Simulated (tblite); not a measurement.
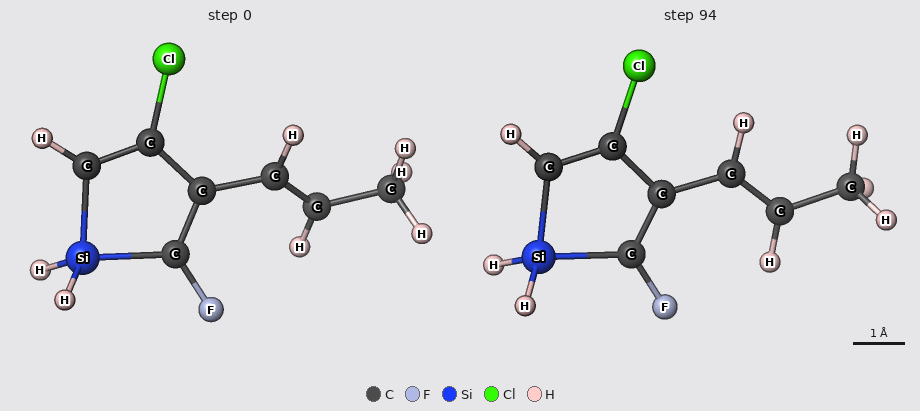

The structure of C$_{7}$H$_{8}$ClFSi before (left) and after (right) a relaxation, at one scale.

A ball-and-stick model, seen at a tilt.

The calculation used GFN2-xTB geometry optimisation, gas phase in tblite 0.8.0. 

> What changed between the two?

The energy falls by 16.4 kJ/mol in 94 geometry steps. An H atom moves most after the best rigid fit: 0.58 Å. Largest moves by element: H 0.58 Å, F 0.39 Å, Cl 0.30 Å, C 0.19 Å, Si 0.08 Å. Among the contacts that change: C–Si 1.860 → 1.891 Å, H–Si 1.490 → 1.461 Å, C–C 1.468 → 1.447 Å, C–C 1.508 → 1.488 Å. Bond angles that change, for instance: Si–C–H 121.5° → 128.4°, C–C–H 128.2° → 122.0°, C–C–C 122.7° → 128.8°. Groups turn about C–C by about 30°.

Cost: the GFN2-xTB geometry optimisation behind this (18 atoms in its input) needed 1.7 s (wall time) on one thread of Arm Neoverse N1, with a peak memory of 0.18 GiB. The host was shared with other jobs, which can slow a run.
